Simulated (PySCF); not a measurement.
```xyz
15
charge 0, multiplicity 1
O     2.7250    0.9586   -0.6523
C     2.0749    0.0724   -0.1551
O     2.6545   -1.0171    0.3765
C     0.5995    0.0587   -0.0644
C    -0.0869   -1.0014    0.5221
C    -1.4676   -0.9731    0.5836
C    -2.1661    0.1062    0.0650
C    -1.4852    1.1634   -0.5188
C    -0.1059    1.1415   -0.5853
H     3.6176   -0.9500    0.2859
H     0.4667   -1.8351    0.9241
H    -2.0032   -1.7937    1.0374
H    -3.2448    0.1240    0.1171
H    -2.0316    2.0028   -0.9222
H     0.4487    1.9507   -1.0354
```

Geometry: an end point of a reaction path computed with GFN2-xTB.

What structure does this define?

Formula C₇H₆O₂. Its SMILES string is `O=C(O)c1ccccc1`. Independent rings (smallest set): 1 of 6 members, 1 of them aromatic. Among its groups: carboxylic acid. All atoms lie on one plane. Coordination: 7 C trigonal planar; 1 O bent.

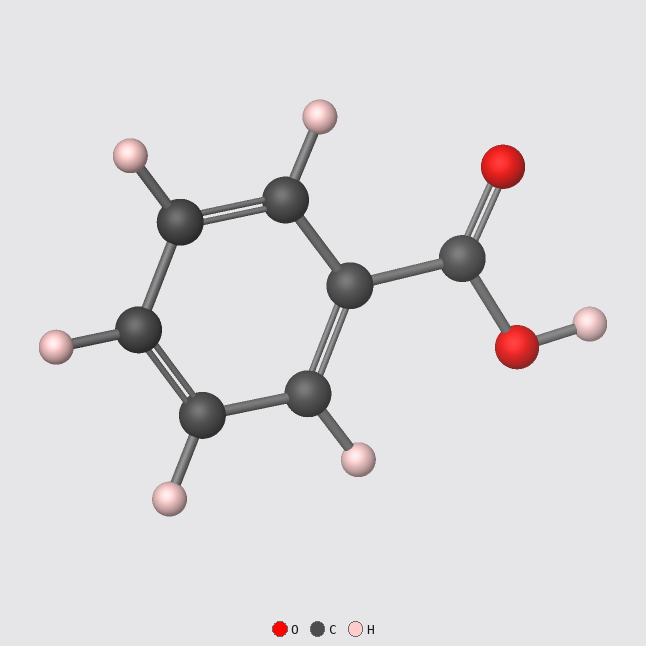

Cost: the PBE0/pcSseg-1 NMR shielding run behind this (15 atoms in its input) took 36 s of wall time on one thread of Arm Neoverse N1, with a peak memory of 0.81 GiB. The host was shared, so the time is rough.
